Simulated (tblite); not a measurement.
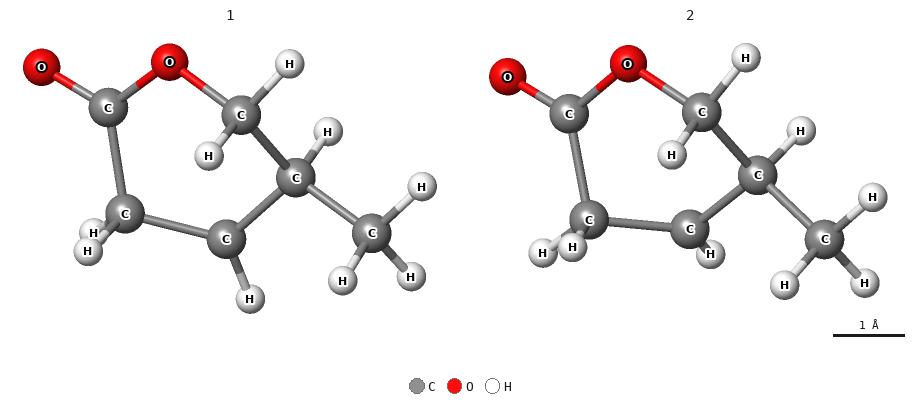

Two geometries of C6H9O2 (multiplicity 2), drawn at one scale. One is the start of a relaxation, the other its converged end. Style: ball-and-stick. Shown at a tilt.

Method: GFN2-xTB geometry optimisation, gas phase in tblite 0.8.0. 

### Which of the two is the end point?

Structure 2 is the relaxed one. The atom that moves furthest after the best rigid fit is an H atom (0.84 Å). Largest moves by element: H 0.84 Å, C 0.22 Å, O 0.21 Å. Some distances before and after: C–C 1.508 → 1.538 Å, C–O 1.221 → 1.198 Å, C–H 1.107 → 1.092 Å, C–O 1.351 → 1.336 Å. Bond angles that change, for instance: C–C–C 112.9° → 105.9°, C–C–H 108.6° → 113.1°, C–C–O 121.5° → 123.7°. After 77 geometry steps the energy has fallen by 3.52 kcal/mol. The run took 0.44 s on 1 thread of Arm Neoverse V1, with other jobs on the host.
